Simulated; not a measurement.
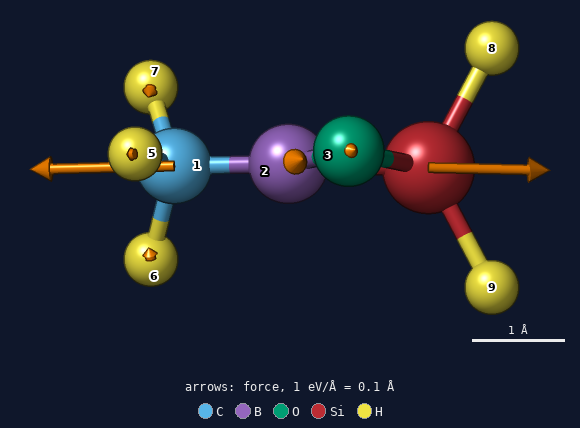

Starting geometry of CH₅BOSi with the computed forces as orange arrows. The picture is a ball-and-stick view, seen face on.



Computed with RKS PBE-D4/def2-SVP. Settings: force threshold 0.03 eV/Å; at most 250 steps.

Question: Is this structure relaxed? If not, where do the atoms go?

Answer: It isn't relaxed: the largest force vector, on the C atom, is 16.10 eV/Å. The final displacements follow the starting forces only in part (cosine between the two patterns 0.47). After 6 geometry steps the energy has fallen by 444.8 kJ/mol. Largest force component: 11 eV/Å at the start, 0.018 eV/Å at the end. The largest moves after the best rigid fit, 0.53 Å, are those of H atoms. Largest moves by element: H 0.53 Å, Si 0.35 Å, C 0.32 Å, O 0.15 Å, B 0.05 Å. Near-neighbour distances that change, for instance: B–Si 1.561 → 1.943 Å, B–C 1.258 → 1.554 Å, O–Si 1.727 → 1.829 Å, C–H 1.160 → 1.110 Å. Among the angles between lasting bonds that change: H–Si–H 124.4° → 109.5°, B–O–Si 59.7° → 73.7°, B–C–H 103.6° → 112.3°.

The run behind this (9 atoms in its input) took 11 s of wall time on 2 threads of Arm Neoverse V1. The command was `dft run in.yaml --threads 2 --pin off --events-out ev --progress --plain --max-ram 4352MiB`. The host was shared with other jobs. The program was a development build.
